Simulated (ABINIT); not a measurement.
# How the atoms of GaH₃ vibrate

GaH₃, cubic, space group Pm3̄m (No. 221). The arrows show how the atoms move in one of the vibrations at the zone centre; half a period later all arrows turn round. Modes computed with PBE in ABINIT (a plane-wave cutoff of 1197 eV and 8 × 8 × 8 k-points), at the computed lattice constants.

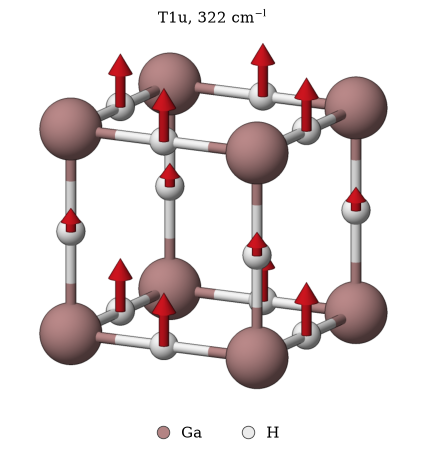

The T1u mode at 322 cm⁻¹ is threefold, so the motion can also point elsewhere; in it H has 96 % of the kinetic energy.

This is a hypothetical crystal: its structure was drawn up for calculations, not measured.

Wall times in the study that this comes from, which may hold more runs than are used here (ABINIT, PBE, GaH3, 4 atoms, k-mesh 8×8×8, cutoff 44 Ha), on shared hosts:

| run | hardware | wall time |
| --- | --- | --- |
| single point | 4 MPI ranks of Arm Neoverse V1 | 21 s |
| zone-centre linear response | 4 MPI ranks of Arm Neoverse V1 | 1.9 min |
| zone-centre analysis | 1 thread of Arm Neoverse V1 | 0.52 s |

Each time is that of one step. Some steps read the files of earlier runs, which need not all be listed here.
